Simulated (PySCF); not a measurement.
# C5H7F: core binding energies at several levels of theory, part 2 of 4

PySCF 2.14.0. Atoms count from 0. The steps go on from the part before.

### 5 Core-electron binding energies: PBE0, X2C

The job: settings as JSON, then the geometry in Å.

```
{"job": {"kind": "xps", "xc": "PBE0"}, "charge": 0, "multiplicity": 1}
C     -2.301532     0.221064     0.412819
C     -0.959240     0.486515    -0.176189
C      0.165613    -0.187380     0.115889
C      1.461866     0.094167    -0.468563
C      2.569084    -0.588766    -0.162982
F      3.746623    -0.311449    -0.713691
H     -3.050922     0.020709    -0.371569
H     -2.284248    -0.640054     1.097110
H     -2.670411     1.095907     0.975734
H     -0.896401     1.303864    -0.906370
H      0.116585    -1.007597     0.843838
H      1.545106     0.905814    -1.198712
H      2.616471    -1.418996     0.549386
```

With the program's defaults for keys left out, this is: delta-SCF UKS PBE0, pcX-2 on the ionised atom, pcseg-1 elsewhere, spin-free X2C.

Standard output:

```text
ground state, core basis on atom 0 (C), 150 functions
  cycle   1  E = -294.27621331  |g| = 4.60e-01
  cycle   2  E = -294.23570517  |g| = 6.23e-01
  cycle   3  E = -294.32153475  |g| = 1.00e-01
  cycle   4  E = -294.32401307  |g| = 3.97e-02
  cycle   5  E = -294.32436289  |g| = 1.16e-02
  cycle   6  E = -294.32439168  |g| = 2.86e-03
  cycle   7  E = -294.32439365  |g| = 8.38e-04
  cycle   8  E = -294.32439326  |g| = 2.21e-04
  E(ground) = -294.32427262 Eh
hole in C 1s of atom 0
  cycle   1  E = -283.10143232  |g| = 1.51e+00
  cycle   2  E = -282.76057325  |g| = 1.56e+00
  cycle   3  E = -283.60797318  |g| = 3.06e-01
  cycle   4  E = -283.62949094  |g| = 2.10e-01
  cycle   5  E = -283.65294113  |g| = 2.44e-02
  cycle   6  E = -283.65319686  |g| = 9.80e-03
  cycle   7  E = -283.65324399  |g| = 3.78e-03
  cycle   8  E = -283.65325334  |g| = 1.70e-03
  cycle   9  E = -283.65325543  |g| = 7.67e-04
  cycle  10  E = -283.65325629  |g| = 4.68e-04
  E(ion) = -283.65316850 Eh   <S^2> = 0.7627   hole on atom = 1.000   binding energy = 290.376 eV
ground state, core basis on atom 1 (C), 150 functions
  cycle   1  E = -294.32702519  |g| = 5.89e-02
  cycle   2  E = -294.32696793  |g| = 2.11e-02
  cycle   3  E = -294.32689081  |g| = 2.68e-02
  cycle   4  E = -294.32707864  |g| = 3.49e-03
  cycle   5  E = -294.32708156  |g| = 1.79e-04
  E(ground) = -294.32691846 Eh
hole in C 1s of atom 1
  cycle   1  E = -283.09628863  |g| = 1.52e+00
  cycle   2  E = -282.23475453  |g| = 1.90e+00
  cycle   3  E = -283.57711065  |g| = 4.36e-01
  cycle   4  E = -283.64392591  |g| = 2.50e-01
  cycle   5  E = -283.67780425  |g| = 7.24e-02
  cycle   6  E = -283.68011961  |g| = 2.10e-02
  cycle   7  E = -283.68038819  |g| = 6.21e-03
  cycle   8  E = -283.68043075  |g| = 3.90e-03
  cycle   9  E = -283.68045552  |g| = 2.20e-03
  cycle  10  E = -283.68047525  |g| = 1.34e-03
  cycle  11  E = -283.68047844  |g| = 3.60e-04
  E(ion) = -283.68028339 Eh   <S^2> = 0.7882   hole on atom = 1.000   binding energy = 289.710 eV
ground state, core basis on atom 2 (C), 150 functions
  cycle   1  E = -294.32700265  |g| = 6.07e-02
  cycle   2  E = -294.32678405  |g| = 3.62e-02
  cycle   3  E = -294.32682773  |g| = 3.34e-02
  cycle   4  E = -294.32711452  |g| = 2.23e-03
  cycle   5  E = -294.32711689  |g| = 4.05e-04
  E(ground) = -294.32692752 Eh
hole in C 1s of atom 2
  cycle   1  E = -283.09568348  |g| = 1.52e+00
  cycle   2  E = -282.50924207  |g| = 1.76e+00
  cycle   3  E = -283.60195082  |g| = 3.70e-01
  cycle   4  E = -283.64513023  |g| = 2.07e-01
  cycle   5  E = -283.66436251  |g| = 4.34e-02
  cycle   6  E = -283.66518681  |g| = 1.23e-02
  cycle   7  E = -283.66529475  |g| = 5.15e-03
  cycle   8  E = -283.66534535  |g| = 3.70e-03
  cycle   9  E = -283.66538750  |g| = 1.97e-03
  cycle  10  E = -283.66541050  |g| = 1.72e-03
  cycle  11  E = -283.66541542  |g| = 5.55e-04
  cycle  12  E = -283.66541635  |g| = 3.06e-04
  E(ion) = -283.66521936 Eh   <S^2> = 0.7897   hole on atom = 1.000   binding energy = 290.120 eV
ground state, core basis on atom 3 (C), 150 functions
  cycle   1  E = -294.32785154  |g| = 5.98e-02
  cycle   2  E = -294.32783573  |g| = 1.99e-02
  cycle   3  E = -294.32784339  |g| = 1.91e-02
  cycle   4  E = -294.32792333  |g| = 3.05e-03
  cycle   5  E = -294.32792511  |g| = 3.35e-04
  E(ground) = -294.32773721 Eh
hole in C 1s of atom 3
  cycle   1  E = -283.09712433  |g| = 1.52e+00
  cycle   2  E = -282.51650251  |g| = 1.77e+00
  cycle   3  E = -283.58018811  |g| = 4.39e-01
  cycle   4  E = -283.63921535  |g| = 2.35e-01
  cycle   5  E = -283.66039478  |g| = 4.18e-02
  cycle   6  E = -283.66110503  |g| = 1.28e-02
  cycle   7  E = -283.66122694  |g| = 5.71e-03
  cycle   8  E = -283.66127777  |g| = 3.97e-03
  cycle   9  E = -283.66133220  |g| = 2.15e-03
  cycle  10  E = -283.66135912  |g| = 1.92e-03
  cycle  11  E = -283.66136690  |g| = 5.74e-04
  cycle  12  E = -283.66136830  |g| = 2.37e-04
  E(ion) = -283.66119116 Eh   <S^2> = 0.7921   hole on atom = 1.000   binding energy = 290.252 eV
ground state, core basis on atom 4 (C), 150 functions
  cycle   1  E = -294.33053759  |g| = 6.36e-02
  cycle   2  E = -294.33024958  |g| = 4.42e-02
  cycle   3  E = -294.33047557  |g| = 3.09e-02
  cycle   4  E = -294.33071330  |g| = 5.01e-03
  cycle   5  E = -294.33071887  |g| = 4.76e-04
  E(ground) = -294.33056562 Eh
hole in C 1s of atom 4
  cycle   1  E = -283.02747531  |g| = 1.51e+00
  cycle   2  E = -280.84372471  |g| = 2.33e+00
  cycle   3  E = -283.30050780  |g| = 7.13e-01
  cycle   4  E = -283.54747997  |g| = 3.56e-01
  cycle   5  E = -283.60319606  |g| = 1.05e-01
  cycle   6  E = -283.60755976  |g| = 3.20e-02
  cycle   7  E = -283.60809390  |g| = 9.95e-03
  cycle   8  E = -283.60816597  |g| = 5.48e-03
  cycle   9  E = -283.60818738  |g| = 2.54e-03
  cycle  10  E = -283.60820250  |g| = 1.58e-03
  cycle  11  E = -283.60820752  |g| = 7.40e-04
  cycle  12  E = -283.60820909  |g| = 3.15e-04
  E(ion) = -283.60802807 Eh   <S^2> = 0.7869   hole on atom = 1.000   binding energy = 291.775 eV
ground state, core basis on atom 5 (F), 150 functions
  cycle   1  E = -294.37674737  |g| = 1.10e-01
  cycle   2  E = -294.37656327  |g| = 4.95e-02
  cycle   3  E = -294.37657727  |g| = 4.90e-02
  cycle   4  E = -294.37691946  |g| = 2.96e-03
  cycle   5  E = -294.37692202  |g| = 7.53e-04
  cycle   6  E = -294.37692266  |g| = 1.15e-04
  E(ground) = -294.37697828 Eh
hole in F 1s of atom 5
  cycle   1  E = -268.03457875  |g| = 2.60e+00
  cycle   2  E = -267.36078700  |g| = 2.30e+00
  cycle   3  E = -268.44727064  |g| = 9.01e-01
  cycle   4  E = -268.83920398  |g| = 4.55e-01
  cycle   5  E = -268.94331596  |g| = 8.15e-02
  cycle   6  E = -268.94427548  |g| = 6.91e-02
  cycle   7  E = -268.94677004  |g| = 8.27e-03
  cycle   8  E = -268.94680451  |g| = 3.83e-03
  cycle   9  E = -268.94681399  |g| = 1.03e-03
  cycle  10  E = -268.94681588  |g| = 5.65e-04
  cycle  11  E = -268.94681703  |g| = 3.37e-04
  E(ion) = -268.94686608 Eh   <S^2> = 0.7553   hole on atom = 1.000   binding energy = 691.989 eV
```

It took 47 s on 1 thread of Arm Neoverse V1, shared host; peak memory 0.55 GiB.

The holes in one table. −ε is the ground-state orbital energy:

| hole | stands for | environment | ΔSCF (eV) | −ε (eV) | ⟨S²⟩ |
| --- | --- | --- | --- | --- | --- |
| C1s on C0 | C0 | allylic methyl carbon | 290.38 | 278.4 | 0.763 |
| C1s on C1 | C1 | alkene CH | 289.71 | 278.6 | 0.788 |
| C1s on C2 | C2 | alkene CH | 290.12 | 278.6 | 0.790 |
| C1s on C3 | C3 | alkene CH | 290.25 | 278.6 | 0.792 |
| C1s on C4 | C4 | alkene CH bonded to F | 291.78 | 280.6 | 0.787 |
| F1s on F5 | F5 | vinylic fluorine | 691.99 | 675.0 | 0.755 |

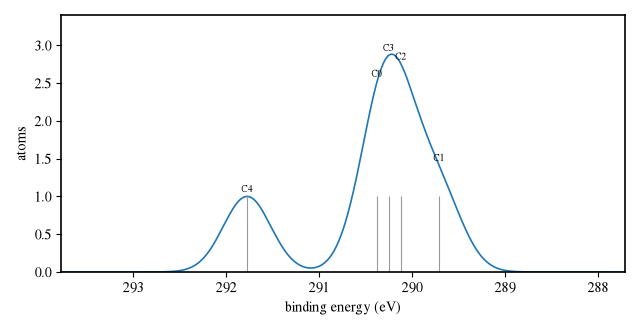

The C1s photoelectron lines, weighted by the number of atoms. Lines are broadened to a width of 0.60 eV (Gaussian).

### 6 Core-electron binding energies: PBE, X2C

Settings changed since step 5:

```diff
@@ -1,2 +1,2 @@
-{"job": {"kind": "xps", "xc": "PBE0"}, "charge": 0, "multiplicity": 1}
+{"job": {"kind": "xps", "xc": "PBE"}, "charge": 0, "multiplicity": 1}
 C     -2.301532     0.221064     0.412819
```

Method: delta-SCF UKS PBE, pcX-2 on the ionised atom, pcseg-1 elsewhere, spin-free X2C.

Standard output:

```text
ground state, core basis on atom 0 (C), 150 functions
  cycle   1  E = -294.22605546  |g| = 5.68e-01
  cycle   2  E = -294.03873003  |g| = 9.93e-01
  cycle   3  E = -294.27893046  |g| = 3.06e-01
  cycle   4  E = -294.30748954  |g| = 5.83e-02
  cycle   5  E = -294.30795717  |g| = 3.68e-02
  cycle   6  E = -294.30826743  |g| = 9.40e-03
  cycle   7  E = -294.30828293  |g| = 4.83e-03
  cycle   8  E = -294.30828813  |g| = 8.55e-04
  cycle   9  E = -294.30828843  |g| = 1.94e-04
  E(ground) = -294.30810853 Eh
hole in C 1s of atom 0
  cycle   1  E = -283.09836482  |g| = 1.52e+00
  cycle   2  E = -281.45218732  |g| = 2.26e+00
  cycle   3  E = -283.40159793  |g| = 6.23e-01
  cycle   4  E = -283.42782519  |g| = 6.16e-01
  cycle   5  E = -283.64097270  |g| = 1.42e-01
  cycle   6  E = -283.64529488  |g| = 1.08e-01
  cycle   7  E = -283.65163319  |g| = 3.54e-02
  cycle   8  E = -283.65221451  |g| = 7.04e-03
  cycle   9  E = -283.65222702  |g| = 3.89e-03
  cycle  10  E = -283.65223330  |g| = 6.27e-04
  cycle  11  E = -283.65223426  |g| = 2.50e-04
  E(ion) = -283.65209912 Eh   <S^2> = 0.7603   hole on atom = 1.000   binding energy = 289.965 eV
ground state, core basis on atom 1 (C), 150 functions
  cycle   1  E = -294.31052843  |g| = 7.34e-02
  cycle   2  E = -294.31005651  |g| = 4.39e-02
  cycle   3  E = -294.30886316  |g| = 7.68e-02
  cycle   4  E = -294.31058756  |g| = 9.17e-03
  cycle   5  E = -294.31060870  |g| = 1.57e-03
  cycle   6  E = -294.31060971  |g| = 5.43e-04
  cycle   7  E = -294.31060849  |g| = 1.55e-04
  E(ground) = -294.31038017 Eh
hole in C 1s of atom 1
  cycle   1  E = -283.09628564  |g| = 1.53e+00
  cycle   2  E = -281.40648451  |g| = 2.33e+00
  cycle   3  E = -283.46671728  |g| = 6.20e-01
  cycle   4  E = -283.51031711  |g| = 5.38e-01
  cycle   5  E = -283.66853885  |g| = 1.51e-01
  cycle   6  E = -283.67679261  |g| = 7.87e-02
  cycle   7  E = -283.67977273  |g| = 1.76e-02
  cycle   8  E = -283.67991434  |g| = 7.60e-03
  cycle   9  E = -283.67993841  |g| = 1.69e-03
  cycle  10  E = -283.67994008  |g| = 8.34e-04
  cycle  11  E = -283.67994089  |g| = 3.39e-04
  E(ion) = -283.67967251 Eh   <S^2> = 0.7733   hole on atom = 1.000   binding energy = 289.276 eV
ground state, core basis on atom 2 (C), 150 functions
  cycle   1  E = -294.31049483  |g| = 7.52e-02
  cycle   2  E = -294.30964430  |g| = 6.09e-02
  cycle   3  E = -294.30926175  |g| = 7.02e-02
  cycle   4  E = -294.31059411  |g| = 1.29e-02
  cycle   5  E = -294.31064381  |g| = 2.36e-03
  cycle   6  E = -294.31064464  |g| = 5.11e-04
  cycle   7  E = -294.31064465  |g| = 1.39e-04
  E(ground) = -294.31038020 Eh
hole in C 1s of atom 2
  cycle   1  E = -283.09511713  |g| = 1.53e+00
  cycle   2  E = -281.74847167  |g| = 2.22e+00
  cycle   3  E = -283.51808910  |g| = 5.50e-01
  cycle   4  E = -283.55840631  |g| = 4.75e-01
  cycle   5  E = -283.65718681  |g| = 1.32e-01
  cycle   6  E = -283.66310494  |g| = 6.20e-02
  cycle   7  E = -283.66502223  |g| = 2.58e-02
  cycle   8  E = -283.66540862  |g| = 7.20e-03
  cycle   9  E = -283.66543243  |g| = 3.12e-03
  cycle  10  E = -283.66543698  |g| = 8.07e-04
  cycle  11  E = -283.66543788  |g| = 5.68e-04
  cycle  12  E = -283.66543861  |g| = 1.81e-04
  E(ion) = -283.66516949 Eh   <S^2> = 0.7712   hole on atom = 1.000   binding energy = 289.671 eV
ground state, core basis on atom 3 (C), 150 functions
  cycle   1  E = -294.31123951  |g| = 7.39e-02
  cycle   2  E = -294.31104421  |g| = 3.45e-02
  cycle   3  E = -294.31068693  |g| = 5.11e-02
  cycle   4  E = -294.31126884  |g| = 1.36e-02
  cycle   5  E = -294.31132231  |g| = 2.16e-03
  cycle   6  E = -294.31132297  |g| = 5.35e-04
  cycle   7  E = -294.31132461  |g| = 1.53e-04
  E(ground) = -294.31106006 Eh
hole in C 1s of atom 3
  cycle   1  E = -283.09633497  |g| = 1.53e+00
  cycle   2  E = -281.73117930  |g| = 2.27e+00
  cycle   3  E = -283.47379127  |g| = 6.68e-01
  cycle   4  E = -283.57500643  |g| = 4.65e-01
  cycle   5  E = -283.65847923  |g| = 8.96e-02
  cycle   6  E = -283.66162115  |g| = 2.98e-02
  cycle   7  E = -283.66198130  |g| = 1.55e-02
  cycle   8  E = -283.66209041  |g| = 7.37e-03
  cycle   9  E = -283.66212763  |g| = 1.52e-03
  cycle  10  E = -283.66212973  |g| = 1.08e-03
  cycle  11  E = -283.66213057  |g| = 2.98e-04
  E(ion) = -283.66188287 Eh   <S^2> = 0.7705   hole on atom = 1.000   binding energy = 289.779 eV
ground state, core basis on atom 4 (C), 150 functions
  cycle   1  E = -294.31381531  |g| = 7.86e-02
  cycle   2  E = -294.31254297  |g| = 7.69e-02
  cycle   3  E = -294.31276402  |g| = 6.71e-02
  cycle   4  E = -294.31391434  |g| = 2.48e-02
  cycle   5  E = -294.31406053  |g| = 2.06e-03
  cycle   6  E = -294.31406046  |g| = 1.06e-03
  cycle   7  E = -294.31405910  |g| = 1.65e-04
  E(ground) = -294.31382657 Eh
hole in C 1s of atom 4
  cycle   1  E = -283.02952239  |g| = 1.52e+00
  cycle   2  E = -277.66782907  |g| = 3.08e+00
  cycle   3  E = -281.39272222  |g| = 1.91e+00
  cycle   4  E = -283.47601409  |g| = 5.74e-01
  cycle   5  E = -283.50915039  |g| = 4.26e-01
  cycle   6  E = -283.58740347  |g| = 1.99e-01
  cycle   7  E = -283.60714483  |g| = 5.74e-02
  cycle   8  E = -283.60853767  |g| = 2.32e-02
  cycle   9  E = -283.60883156  |g| = 5.56e-03
  cycle  10  E = -283.60884504  |g| = 2.35e-03
  cycle  11  E = -283.60884866  |g| = 5.58e-04
  cycle  12  E = -283.60884890  |g| = 3.56e-04
  E(ion) = -283.60858369 Eh   <S^2> = 0.7728   hole on atom = 1.000   binding energy = 291.304 eV
ground state, core basis on atom 5 (F), 150 functions
  cycle   1  E = -294.35965409  |g| = 1.39e-01
  cycle   2  E = -294.35865156  |g| = 8.98e-02
  cycle   3  E = -294.35806549  |g| = 1.04e-01
  cycle   4  E = -294.35977508  |g| = 2.27e-02
  cycle   5  E = -294.35992204  |g| = 2.05e-03
  cycle   6  E = -294.35992427  |g| = 1.58e-03
  cycle   7  E = -294.35992329  |g| = 1.54e-04
  E(ground) = -294.35995322 Eh
hole in F 1s of atom 5
  cycle   1  E = -268.02237689  |g| = 2.61e+00
  cycle   2  E = -265.79281083  |g| = 2.88e+00
  cycle   3  E = -267.33454726  |g| = 1.52e+00
  cycle   4  E = -268.62918365  |g| = 7.31e-01
  cycle   5  E = -268.85833187  |g| = 3.75e-01
  cycle   6  E = -268.90747201  |g| = 2.43e-01
  cycle   7  E = -268.93764167  |g| = 4.51e-02
  cycle   8  E = -268.93861974  |g| = 2.10e-02
  cycle   9  E = -268.93882995  |g| = 6.00e-03
  cycle  10  E = -268.93884855  |g| = 1.98e-03
  cycle  11  E = -268.93884925  |g| = 3.05e-04
  E(ion) = -268.93887973 Eh   <S^2> = 0.7543   hole on atom = 1.000   binding energy = 691.743 eV
```

Wall time 26 s (1 thread of Arm Neoverse V1, shared host); peak memory 0.55 GiB.

Binding energies by hole, beside the orbital energy of the ground state; the difference holds orbital relaxation and, for a density functional, its self-interaction error:

| hole | stands for | environment | ΔSCF (eV) | −ε (eV) | ⟨S²⟩ |
| --- | --- | --- | --- | --- | --- |
| C1s on C0 | C0 | allylic methyl carbon | 289.96 | 269.2 | 0.760 |
| C1s on C1 | C1 | alkene CH | 289.28 | 269.3 | 0.773 |
| C1s on C2 | C2 | alkene CH | 289.67 | 269.3 | 0.771 |
| C1s on C3 | C3 | alkene CH | 289.78 | 269.3 | 0.770 |
| C1s on C4 | C4 | alkene CH bonded to F | 291.30 | 271.2 | 0.773 |
| F1s on F5 | F5 | vinylic fluorine | 691.74 | 661.0 | 0.754 |

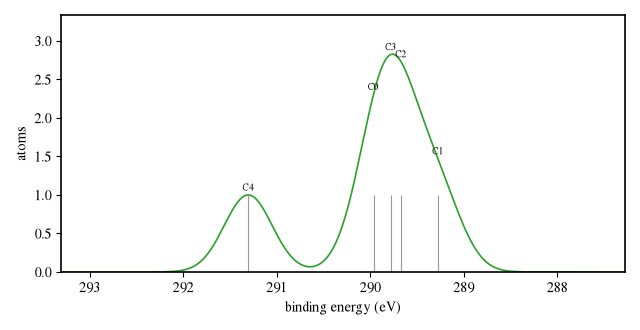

The C1s photoelectron lines, weighted by the number of atoms. Lines are broadened to a width of 0.60 eV (Gaussian).

(Continued in part 3 of 4.)
